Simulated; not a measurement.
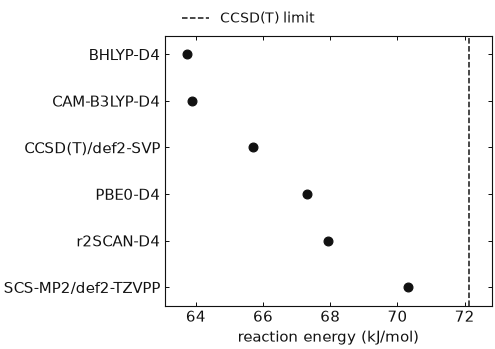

Electronic reaction energy of C₂H₅FTe (CC(F)[TeH]) + GaH₃SO ([OH][GaH][SH]) → CH₅GaOS (C[O][GaH][SH]) + CH₃FTe (FC[TeH]) (SMILES in brackets) at several levels (functionals in def2-TZVPP unless a basis is named), isolated molecules at PBE0-D4 triple-zeta geometries, minima by their frequencies, no zero-point or thermal terms. The line is frozen-core CCSD(T) at the basis limit (MP2 extrapolated from triple and quadruple zeta, plus CCSD(T) less MP2 in a smaller set). The distance of CCSD(T)/def2-SVP and SCS-MP2/def2-TZVPP to the limit includes basis error. Core potentials past Kr.

What range do the values span, the line included?

Answer. From 63.7 kJ/mol (BHLYP-D4) to 72.1 kJ/mol (CCSD(T) limit).

Which level comes closest to the line (CCSD(T) limit), and which misses most?

Answer. Closest SCS-MP2/def2-TZVPP (70.3 kJ/mol), against 72.1 kJ/mol; farthest BHLYP-D4 (63.7 kJ/mol).

Caveats: no scalar relativity up to krypton; outer-core shells are correlated without core-valence functions, which makes the correlated values less sure; spin-orbit coupling is left out, and with Te it can shift these values; one conformer of each flexible molecule.
